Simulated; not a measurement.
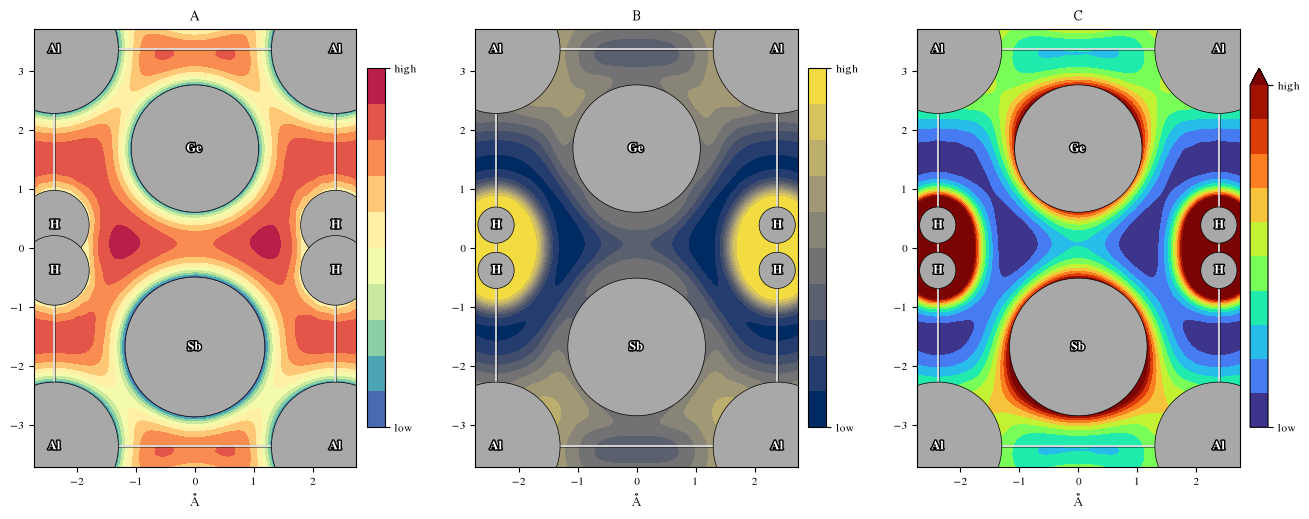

AlGeSbH$_{2}$: 3 fields on the (100) plane of the conventional cell, with unlabelled colour scales. Grey discs cover the atomic cores.

Space group I-4m2; a cell that goes back to a database of computed crystals (as listed there, or changed since), not necessarily the ambient phase; a generated structure, not necessarily the stable one.

The calculation used DFT PBE, scalar-relativistic, plane waves, PAW.

Q: The panels show electron localisation function, electrostatic potential energy of an electron and valence pseudo-density in some order. Assign them.

A: Panel A: electrostatic potential energy of an electron (low next to the atoms, rising into the space between them). Panel B: electron localisation function. Panel C: valence pseudo-density. From the grid: Al–Ge (2.92 Å): ρ at the midpoint is about 0.21 e/Å³; the ELF is about 0.60 at the midpoint.

The PBE cell relaxation behind this (5 atoms in its input) took 5.1 min of wall time on one thread of Arm Neoverse V1, with a peak memory of 0.51 GiB. The host was shared with other jobs. The program was a development build.
